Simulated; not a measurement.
**Starting-point dependence of the GW gap of SrLi2SnS4 (I-42m)**

Aim: G0W0 for SrLi2SnS4 (I-42m) on several starting functionals, at one mesh, band count and screening cutoff.

Main program and level: unnamed code; G0W0 on several functionals, plane waves, PAW.

## 1. The structure

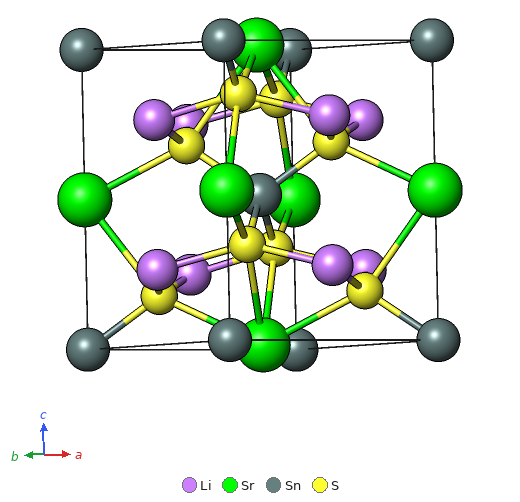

The starting structure, seen from a free direction (lithium purple, strontium green, tin teal, sulfur yellow). This picture shows the conventional cell, with its axes. Bonds to atoms that aren't drawn are left out. Some periodic images of atoms are drawn too.

The cell and positions come from the Crystallography Open Database and are kept as given unless a step says otherwise.

## 2. G0W0 on LDA

Now the one-shot GW correction: screening in the RPA, then the self-energy of the levels asked for. This step takes PAW set soft_1 files.

This step: G0W0 on LDA, plane waves, PAW; PAW set soft_1.

input.yaml

```yaml
crystal:
  lattice:
    - [-3.3295, 3.3295, 3.959]
    - [3.3295, -3.3295, 3.959]
    - [3.3295, 3.3295, -3.959]
  atoms:
    - { symbol: Li, position: [0.25, 0.75, 0.5] }
    - { symbol: Li, position: [0.75, 0.25, 0.5] }
    - { symbol: Sr, position: [0.5, 0.5, 0.0] }
    - { symbol: Sn, position: [0.0, 0.0, 0.0] }
    - { symbol: S, position: [0.03526, 0.03526, 0.4132] }
    - { symbol: S, position: [0.96474, 0.37794, 0.0] }
    - { symbol: S, position: [0.62206, 0.62206, 0.5868] }
    - { symbol: S, position: [0.37794, 0.96474, 0.0] }
kpoints:
  mp_grid: { grid: [4, 4, 4] }
hamiltonian:
  xc: lda
  pseudopotentials: { kind: paw, paw: { folder: soft_1 }, xc_functional: pbe }
scf:
  occupations: { method: fixed }
gw:
  n_empty_bands: 398
  ecut_chi: 100
  qp_bands: [v2, c2]
  qp_kpoints: band_edges
  screening: { model: contour_deformation }
```

Command:

```
$ dft run input.yaml --threads 2 --pin off --max-ram 92160MiB --backend cuda --events-out ev --progress --plain --runs-dir out --devices 1 --max-vram 13GiB
```

Numbers of over 12 decimals in the logs are rounded to 6 here.

Log:

```text
GPUs: using 1 of 1 available (devices: 1).
Engine: dft, x86_64-unknown-linux-gnu
Pseudopotentials: kind: paw
Pseudopotential: Li, paw, valence charge 3, recommended cutoff 420 eV (normal), soft_1/Li.paw
Pseudopotential: Sr, paw, valence charge 10, recommended cutoff 420 eV (normal), soft_1/Sr.paw
Pseudopotential: Sn, paw, valence charge 14, recommended cutoff 420 eV (normal), soft_1/Sn.paw
Pseudopotential: S, paw, valence charge 6, recommended cutoff 420 eV (normal), soft_1/S.paw
Functional definition: SPW92
  exchange = slater_x
  correlation = pw_c
device memory: the entry about to start is reckoned to put 1.9 GiB on a device that reports 43.1 GiB free (of which the cap on the GPU budget leaves the run 13.0 GiB)
GPU FFT provider: cuFFT
GPU libraries: cuBLAS 13.8.2, cuFFT 12.4.0, cuSOLVER 12.3.4
Crystal: 8 atoms, lattice volume = 175.551 Å³
Basis set: ecut = 420 eV, 3445 PW (Γ)
Bands: 35, of which v1, the nominal top of the filled ones, is band 27 counted from 1 (26 counted from 0)
Symmetry: 8 space group operations
Space group: I-42m (ITA 121), of the structure as read, at distance tolerance 5.6e-5 Å
k-points: 13 of 64 (time reversal used)
Non-local potential: Li, projectors of the file, l = 0: 3, l = 1: 2, l = 2: 1
Non-local potential: Sr, projectors of the file, l = 0: 3, l = 1: 2, l = 2: 2
Non-local potential: Sn, projectors of the file, l = 0: 2, l = 1: 2, l = 2: 2, l = 3: 1
Non-local potential: S, projectors of the file, l = 0: 2, l = 1: 2, l = 2: 1
PAW form: soft (Blöchl's): semilocal exchange-correlation on the pseudo side does not see the compensation charge
PAW frozen core: Sr, regenerated for the run's functional, and the local potential with it (the file was generated under x = pbe(κ = 0.804, μ = 0.219515), c = pbe(β = 0.066725))
PAW frozen core: Sn, regenerated for the run's functional, and the local potential with it (the file was generated under x = pbe(κ = 0.804, μ = 0.219515), c = pbe(β = 0.066725))
PAW frozen core: S, regenerated for the run's functional, and the local potential with it (the file was generated under x = pbe(κ = 0.804, μ = 0.219515), c = pbe(β = 0.066725))
PAW one-centre angular grid: Li, 110 points (default); XC on 64 Gauss nodes
PAW one-centre angular grid: Sr, 110 points (default); XC on 64 Gauss nodes
PAW one-centre angular grid: Sn, 590 points (default); XC on 64 Gauss nodes
PAW one-centre angular grid: S, 110 points (default); XC on 64 Gauss nodes
Initial density: superposition of atomic densities (chi_scale 0.1, normalization cell, long waves kept (reshape's long-wave potential 0.00 eV rms))
Initial wavefunctions: pseudopotential atomic-orbital guess
GPU buffer pool allocated for 91125 grid points (all kernels)
GPU transforms: local potential and band sums: pruned to the plane-wave sphere, on 45×45×45
Functional: x = slater, c = lda
SCF iter   1: F=—  HF=-13216.992441 eV  |F-HF|=—  |Δ(HF+E_count)|=         —  Δρ=3.23e-2  dr2=3.87e0  ethr=3.10e-3  ⟨swp⟩=7.2  Hψ=2114  notcnv=0  defer=69
preconditioner: auto → Resta (q_TF=auto, 2.242 Å⁻¹)  ε∞=3.0  [insulator: Δε(μ)=2.754 eV  Ē_g=13.758 eV  n_scr=26 (ndim 8)  ℏωp=19.4 eV  f_vac=0.000  ε∞_Penn≈3.0]
SCF iter   2: F=—  HF=-13215.814509 eV  |F-HF|=—  |Δ(HF+E_count)|=    1.18e0  Δρ=1.66e-2  dr2=8.34e-1  ethr=3.10e-3  ⟨swp⟩=3.8  Hψ=987  notcnv=0  defer=69
SCF iter   3: F=—  HF=-13215.513398 eV  |F-HF|=—  |Δ(HF+E_count)|=   3.01e-1  Δρ=3.68e-3  dr2=3.22e-2  ethr=1.54e-3  ⟨swp⟩=4.2  Hψ=784  notcnv=0  defer=74
SCF iter   4: F=—  HF=-13215.509142 eV  |F-HF|=—  |Δ(HF+E_count)|=   4.26e-3  Δρ=1.05e-3  dr2=2.95e-3  ethr=5.96e-5  ⟨swp⟩=3.3  Hψ=961  notcnv=0  defer=77
SCF iter   5: F=—  HF=-13215.508807 eV  |F-HF|=—  |Δ(HF+E_count)|=   3.36e-4  Δρ=2.64e-4  dr2=1.74e-4  ethr=5.46e-6  ⟨swp⟩=2.6  Hψ=771  notcnv=0  defer=77
SCF iter   6: F=—  HF=-13215.508848 eV  |F-HF|=—  |Δ(HF+E_count)|=   4.09e-5  Δρ=6.79e-5  dr2=1.12e-5  ethr=3.22e-7  ⟨swp⟩=3.0  Hψ=738  notcnv=0  defer=77
SCF iter   7: F=—  HF=-13215.508849 eV  |F-HF|=—  |Δ(HF+E_count)|=   1.36e-6  Δρ=1.54e-5  dr2=6.95e-7  ethr=2.07e-8  ⟨swp⟩=2.0  Hψ=603  notcnv=0  defer=72
SCF iter   8: F=-13215.508849 eV  HF=-13215.508849 eV  |F-HF|=8.71e-9  |Δ(HF+E_count)|=   1.84e-7  Δρ=5.06e-6  dr2=6.02e-8  ethr=1.85e-10  ⟨swp⟩=16.2  Hψ=2737  notcnv=0
SCF 1 converged in 8 iterations: F = -13215.508849 eV  dr2 = 6.02e-8
  greatest PAW one-centre occupation: 1.000 electrons in one spin orbital (limit 2), on the Li atom at site 1 (counted from 0), in its partial waves of l = 0
device memory: the entry about to start is reckoned to put 2.5 GiB on a device that reports 40.8 GiB free (of which the cap on the GPU budget leaves the run 13.0 GiB)
NSCF: frozen V_eff on 13 k-points
the band table was solved once the SCF had ended and its energy, with any forces and stress, was formed, with the checks that follow a solve (2077 applications of the Hamiltonian). They found nothing against the state; the energy, forces and stress were not computed again (output.eigenvalues in the input reference)
device memory: the entry about to start is reckoned to put 4.3 GiB on a device that reports 41.0 GiB free (of which the cap on the GPU budget leaves the run 13.0 GiB)
NSCF: frozen V_eff on 13 k-points
G₀W₀ screening: q 1/13
[... further progress lines ...]
device memory: the entry about to start is reckoned to put 0.8 GiB on a device that reports 60.3 GiB free (of which the cap on the GPU budget leaves the run 13.0 GiB)
NSCF: frozen V_eff on 1 k-points
device memory: the entry about to start is reckoned to put 0.8 GiB on a device that reports 60.2 GiB free (of which the cap on the GPU budget leaves the run 13.0 GiB)
NSCF: frozen V_eff on 1 k-points
SCF converged after 8 iterations
Free energy (F): -13215.508849 eV
Harris-Foulkes:  -13215.508849 eV  (|F-HF|=8.71e-9)
Internal energy: -13215.508849 eV  (E = F + TS)
E sigma→0 (E₀):  -13215.508849 eV
Fermi energy:    4.842716 eV
--- Per-component energies (eV) ---
  E_band       = -429.219030
  E_kinetic    = 860.927071
  E_local      = -2974.889605  (includes V_loc(G=0)·N_el)
  E_nonlocal   = 490.346937
  E_hartree    = 1117.363201
  E_xc         = -670.491398
  E_vxc        = -593.507995  (∫ρ·V_xc dr)
  E_paw        = -9170.682706  (= ΣΔE_a)
  E_vpaw       = -446.826723  (= ΣTr[D̂ρ^β])
  E_aug_tail   = 0.000780  (compensation charges beyond the density's cutoff)
  E_ewald      = -2869.414945
  E_core_change = 1.331817  (= ΣΔE_core)
  E_smearing   = -0.000000  (= −TS)
  E_closure    = 0.000000  (closes the sum)
  Σ components = -13215.508849   (vs F -13215.508849, Δ=0.00e0)
--- Band table (eV; the first three rows and the last of 13) ---
  k-point 0: bands = [... 23 lower, 3.8261, 4.3717, 4.4532, 4.4532, 7.3102, 8.5651, 9.3185, 9.7180, ... 4 higher]
  k-point 1: bands = [... 23 lower, 4.0039, 4.0051, 4.2365, 4.2568, 7.6904, 8.5280, 8.8418, 9.5328, ... 4 higher]
  k-point 2: bands = [... 23 lower, 3.5235, 3.7284, 3.7752, 4.3236, 7.8404, 8.9938, 9.2470, 9.4350, ... 4 higher]
  k-point 12: bands = [... 23 lower, 3.0532, 4.3521, 4.3521, 4.8427, 7.2989, 8.8018, 8.8018, 9.1682, ... 4 higher]
--- G₀W₀: contour deformation, 6 samples at zero and on the imaginary axis and 2 off it, 64 q-points, 398 empty bands' worth ---
  eigenvalues of the whole cell's RPA ε∞ on this k-mesh (on a slab, of 1 + 4πα/V) = 4.8737, 5.0289, 5.0289; static W/v taken at q = 0 is 0.200940
  bands read: the sum over 425 bands ends inside a degenerate multiplet in 2 slots, whose members it reads at an even weight; the widest, k=7: bands 425 to 426 (counted from 1) at 1/2 each
  gw.qp_kpoints: band_edges: 13 of 13 stored k-points solved, in 1 pass; an edge of the gap read off the rows below is read off those points alone
    ik  band        ε_KS         Σx   Σc(E_QP)       V_xc       Z   E_QP_lin       E_QP  E_QP is
     0    26      4.4532   -18.0934     2.0548   -15.3946  0.7565     3.8031     3.8093  root
     0    27      4.4532   -18.0934     2.0548   -15.3946  0.7565     3.8031     3.8093  root
     0    28      7.3102    -9.5399    -3.7199   -14.0698  0.7889     8.1276     8.1202  root
     0    29      8.5651    -5.8158    -3.8252   -10.3424  0.7969     9.2733     9.2665  root
     1    26      4.2365   -17.8687     2.1330   -15.0725  0.7539     3.5663     3.5734  root
     1    27      4.2568   -17.2339     2.0989   -14.4507  0.7560     3.5648     3.5724  root
     1    28      7.6904   -10.5271    -3.7649   -15.1863  0.7785     8.5947     8.5847  root
     1    29      8.5280    -5.1709    -3.8168    -9.6569  0.8012     9.2033     9.1973  root
     2    26      3.7752   -17.2395     2.3674   -14.1588  0.7468     3.0523     3.0620  root
     2    27      4.3236   -17.9215     2.2319   -14.9783  0.7525     3.6039     3.6122  root
     2    28      7.8404   -10.6604    -3.7835   -15.3479  0.7778     8.7548     8.7444  root
     2    29      8.9938    -6.7789    -3.9010   -11.3954  0.7943     9.7166     9.7093  root
     3    26      4.3281   -17.9192     2.1303   -15.1214  0.7549     3.6535     3.6606  root
     3    27      4.3947   -17.8098     2.0581   -15.0996  0.7559     3.7361     3.7427  root
     3    28      7.6234   -10.0200    -3.7374   -14.6229  0.7825     8.4979     8.4889  root
     3    29      8.7084    -6.0477    -3.9234   -10.6988  0.7946     9.4437     9.4360  root
     4    26      4.0726   -17.7091     2.1795   -14.8519  0.7524     3.3872     3.3950  root
     4    27      4.2650   -17.7247     2.2336   -14.7881  0.7524     3.5537     3.5620  root
     4    28      7.6711   -10.0845    -3.7705   -14.7437  0.7826     8.5695     8.5598  root
     4    29      8.6078    -5.9339    -3.9486   -10.6200  0.8004     9.3528     9.3454  root
     5    26      4.1568   -17.4575     2.1522   -14.6251  0.7536     3.4691     3.4768  root
     5    27      4.3465   -17.7176     2.2054   -14.8144  0.7531     3.6406     3.6487  root
     5    28      7.7169   -10.4789    -3.7523   -15.1288  0.7805     8.6244     8.6144  root
     5    29      8.4550    -6.2248    -3.8718   -10.8302  0.7997     9.1957     9.1885  root
[...]
11    26      4.2381   -17.6825     2.2828   -14.6905  0.7509     3.5202     3.5289  root
    11    27      4.3103   -17.6094     2.2847   -14.6091  0.7515     3.5860     3.5948  root
    11    28      7.7185    -9.8936    -3.7808   -14.5681  0.7842     8.6221     8.6122  root
    11    29      8.9754    -6.9726    -4.1276   -11.9446  0.7922     9.8308     9.8198  root
    12    26      4.3521   -17.6713     2.2483   -14.7256  0.7518     3.6465     3.6547  root
    12    27      4.8427   -18.0348     2.1737   -15.1609  0.7557     4.1350     4.1426  root
    12    28      7.2989    -8.5305    -3.7907   -13.2120  0.7960     8.1989     8.1897  root
    12    29      8.8018    -7.1530    -3.8821   -11.7644  0.7960     9.5383     9.5311  root
```

Wall time 34 s (1 × NVIDIA H100 80GB HBM3 (shared by 6 runs) with 2 threads of AMD EPYC 7R13 (Zen 3), shared host); peak memory 1.8 GiB.

Numbers from this step:

```
bands summed                                 : 425
RPA ε∞ on this mesh (eigenvalues)            : 4.874, 5.029, 5.029
plane waves in the screening matrix          : 395
q-points in the mesh                         : 64
G0W0 gap on the mesh                         : 3.978 eV
k of the valence top                         : -0.5, -0.5, -0.5
k of the conduction bottom                   : 0, 0, 0
starting gap on the mesh                     : 2.456 eV
Z at the valence top                         : 0.7557
Z at the conduction bottom                   : 0.7889
least direct G0W0 gap on the computed points : 4.047 eV
```

The gap on the mesh goes from 2.46 eV to 3.98 eV, a correction of +1.52 eV. Between the two edge states, bare exchange in place of the xc potential would open the gap by 7.40 eV, and correlation takes back 5.89 eV.

## 3. G0W0 on PBEsol

One-shot GW remembers its start. Another functional's orbitals and levels show by how much.

This step: G0W0 on PBEsol, plane waves, PAW; PAW set soft_1.

input.yaml, as its differences from that of step 2:

```diff
@@ -17,3 +17,3 @@
 hamiltonian:
-  xc: lda
+  xc: pbesol
   pseudopotentials: { kind: paw, paw: { folder: soft_1 }, xc_functional: pbe }
```

Log:

```text
GPUs: using 1 of 1 available (devices: 1).
[...]
GPU FFT provider: cuFFT
GPU libraries: cuBLAS 13.8.2, cuFFT 12.4.0, cuSOLVER 12.3.4
Crystal: 8 atoms, lattice volume = 175.551 Å³
Basis set: ecut = 420 eV, 3445 PW (Γ)
Bands: 35, of which v1, the nominal top of the filled ones, is band 27 counted from 1 (26 counted from 0)
Symmetry: 8 space group operations
[...]
k-points: 13 of 64 (time reversal used)
[...]
GPU buffer pool allocated for 91125 grid points (all kernels)
[...]
SCF iter   1: F=—  HF=-13399.084616 eV  |F-HF|=—  |Δ(HF+E_count)|=         —  Δρ=3.31e-2  dr2=3.91e0  ethr=3.10e-3  ⟨swp⟩=6.8  Hψ=2075  notcnv=0  defer=69
[...]
SCF iter   9: F=-13397.697194 eV  HF=-13397.697194 eV  |F-HF|=6.37e-11  |Δ(HF+E_count)|=   3.40e-8  Δρ=1.37e-6  dr2=4.18e-9  ethr=1.85e-10  ⟨swp⟩=15.3  Hψ=2488  notcnv=0
SCF 1 converged in 9 iterations: F = -13397.697194 eV  dr2 = 4.18e-9
[...]
NSCF: frozen V_eff on 13 k-points
[...]
G₀W₀ screening: q 1/13
[... further progress lines ...]
[...]
SCF converged after 9 iterations
Free energy (F): -13397.697194 eV
[...]
Internal energy: -13397.697194 eV  (E = F + TS)
E sigma→0 (E₀):  -13397.697194 eV
Fermi energy:    4.991406 eV
[...]
--- Band table (eV; the first three rows and the last of 13) ---
  k-point 0: bands = [... 23 lower, 3.9801, 4.5203, 4.6063, 4.6063, 7.5645, 8.8007, 9.5424, 9.9418, ... 4 higher]
  k-point 1: bands = [... 23 lower, 4.1529, 4.1589, 4.3858, 4.4148, 7.9264, 8.7667, 9.0798, 9.7485, ... 4 higher]
  k-point 2: bands = [... 23 lower, 3.6826, 3.8838, 3.9283, 4.4720, 8.0774, 9.2008, 9.4869, 9.6699, ... 4 higher]
  k-point 12: bands = [... 23 lower, 3.2084, 4.5030, 4.5030, 4.9914, 7.5525, 9.0184, 9.0184, 9.3807, ... 4 higher]
[...]
0    26      4.6063   -18.0876     2.0936   -15.2201  0.7586     3.8234     3.8324  root
     0    27      4.6063   -18.0876     2.0936   -15.2201  0.7586     3.8234     3.8324  root
     0    28      7.5645    -9.4720    -3.6766   -13.7849  0.7908     8.2051     8.2008  root
     0    29      8.8007    -5.7425    -3.7651   -10.0474  0.7993     9.3445     9.3406  root
     1    26      4.3858   -17.8662     2.1721   -14.9040  0.7561     3.5858     3.5958  root
     1    27      4.4148   -17.2673     2.1392   -14.3123  0.7581     3.5883     3.5991  root
     1    28      7.9264   -10.4221    -3.7170   -14.8763  0.7810     8.6700     8.6636  root
     1    29      8.7667    -5.1163    -3.7569    -9.3780  0.8034     9.2748     9.2715  root
[...]
12    26      4.5030   -17.6686     2.2848   -14.5595  0.7540     3.6672     3.6787  root
    12    27      4.9914   -18.0315     2.2116   -14.9938  0.7577     4.1549     4.1654  root
    12    28      7.5525    -8.4772    -3.7420   -12.9379  0.7980     8.2769     8.2712  root
    12    29      9.0184    -7.0960    -3.8267   -11.5009  0.7979     9.6008     9.5965  root
```

The job ended after 28 s (1 × NVIDIA H100 80GB HBM3 (shared by 6 runs) with 2 threads; peak memory 1.8 GiB).

This step gave:

| Item | Value |
| --- | --- |
| bands summed | 425 |
| RPA ε∞ on this mesh (eigenvalues) | 4.758, 4.902, 4.902 |
| plane waves in the screening matrix | 395 |
| q-points in the mesh | 64 |
| G0W0 gap on the mesh | 4.035 eV |
| k of the valence top | -0.5, -0.5, -0.5 |
| k of the conduction bottom | 0, 0, 0 |
| starting gap on the mesh | 2.561 eV |
| Z at the valence top | 0.7577 |
| Z at the conduction bottom | 0.7908 |
| least direct G0W0 gap on the computed points | 4.106 eV |

Against the run with 4×4×4 mesh, 398 empty bands, screening to 100 eV, PAW set soft_1 files on LDA, the gap moves by +0.06 eV, while the start moved by +0.10 eV.

## 4. G0W0 on PBE

This step: G0W0 on PBE, plane waves, PAW; PAW set soft_1.

input.yaml, as its differences from that of step 3:

```diff
@@ -17,4 +17,4 @@
 hamiltonian:
-  xc: pbesol
-  pseudopotentials: { kind: paw, paw: { folder: soft_1 }, xc_functional: pbe }
+  xc: pbe
+  pseudopotentials: { kind: paw, paw: { folder: soft_1 } }
 scf:
```

Log:

```text
GPUs: using 1 of 1 available (devices: 1).
[...]
GPU FFT provider: cuFFT
GPU libraries: cuBLAS 13.8.2, cuFFT 12.4.0, cuSOLVER 12.3.4
Crystal: 8 atoms, lattice volume = 175.551 Å³
Basis set: ecut = 420 eV, 3445 PW (Γ)
Bands: 35, of which v1, the nominal top of the filled ones, is band 27 counted from 1 (26 counted from 0)
Symmetry: 8 space group operations
[...]
k-points: 13 of 64 (time reversal used)
[...]
1    29      8.9781    -5.0817    -3.7250    -9.1998  0.8058     9.3732     9.3713  root
[...]
12    26      4.5879   -17.7444     2.2997   -14.5967  0.7559     3.7281     3.7400  root
    12    27      5.0658   -18.0925     2.2196   -15.0394  0.7596     4.2218     4.2324  root
    12    28      7.7389    -8.5635    -3.7085   -12.9077  0.7994     8.3789     8.3746  root
    12    29      9.2319    -7.0705    -3.7932   -11.3313  0.7999     9.7023     9.6996  root
[key lines of the parts left out:]
SCF converged after 8 iterations
Free energy (F): -13596.028464 eV
Fermi energy:    5.065835 eV
```

Wall time 30 s (1 × NVIDIA H100 80GB HBM3 (shared by 6 runs) with 2 threads); peak memory 1.8 GiB; 45 s of CPU time.

Numbers from this step:

| Item | Value |
| --- | --- |
| bands summed | 425 |
| RPA ε∞ on this mesh (eigenvalues) | 4.586, 4.726, 4.726 |
| plane waves in the screening matrix | 395 |
| G0W0 gap on the mesh | 4.099 eV |
| k of the valence top | -0.5, -0.5, -0.5 |
| k of the conduction bottom | 0, 0, 0 |
| starting gap on the mesh | 2.673 eV |
| least direct G0W0 gap on the computed points | 4.142 eV |

Against the run with 4×4×4 mesh, 398 empty bands, screening to 100 eV, PAW set soft_1 files on PBEsol, the gap moves by +0.06 eV, while the start moved by +0.11 eV.

[end of part 1 of 2]

[Paths, hosts, dates, memory and timing lines, banners, echoed tables and standing remarks are left out of the program output.]

[Logs are printed without paths, hosts, clocks, repeated set-up lines and the standing remarks that a program may print on its own settings, such as how far it seeks lower states.]

[Runs of the session that timed out or met a known fault of the program may be left out.]

[Cells called generated may have been cut or substituted from an entry of the Crystallography Open Database or the Materials Project.]

[Hosts, paths, dates, database ids (printed as entryN), source tags and the programs' standing remarks are cut or masked in the printed files.]
